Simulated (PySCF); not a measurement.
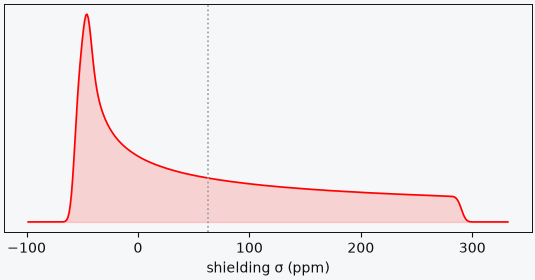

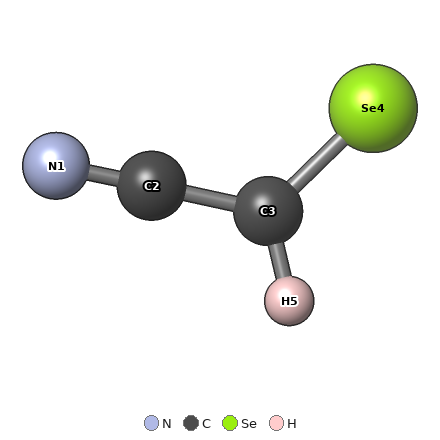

Static powder pattern (¹³C) from GIAO shielding tensors of C₂HNSe, SMILES N#CC=[Se], PBE0/pcSseg-1 in PySCF 2.14.0, at a PBE0-D3(BJ)/def2-SVP geometry (no frequency check); absolute shielding, one fixed geometry of the isolated molecule without any motion, no dipolar terms. The dotted line is the isotropic value; skew is 3(σiso − σ22)/span.

Q: The pattern belongs to C2. Give the principal values, span and skew.

A: C2: σ11, σ22, σ33 = −57, −46, 290 ppm, isotropic 63, span 347 ppm, skew 0.94.

Caveats: relativity, spin-orbit coupling included, is left out, which matters for Se nuclei and their neighbours.

The PBE0/pcSseg-1 NMR shielding run behind this (5 atoms in its input) needed 5.3 s on one thread (processor not recorded).
